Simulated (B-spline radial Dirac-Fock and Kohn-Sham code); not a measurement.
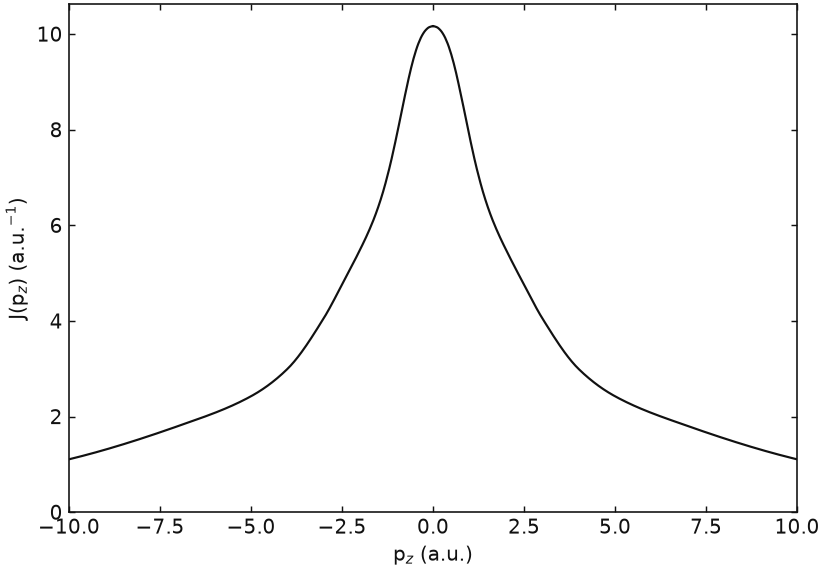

The total Compton profile J(pz). System: neptunium in charge state +2 (Np²⁺) ([Rn] 5f5). Method: the impulse approximation on the Dirac–Fock momentum density (average of configuration) (computed with a B-spline radial atomic code).

What is the area under the whole profile, from −∞ to ∞?

91, the number of electrons.

What is the half width at half maximum?

About 2.3 a.u.
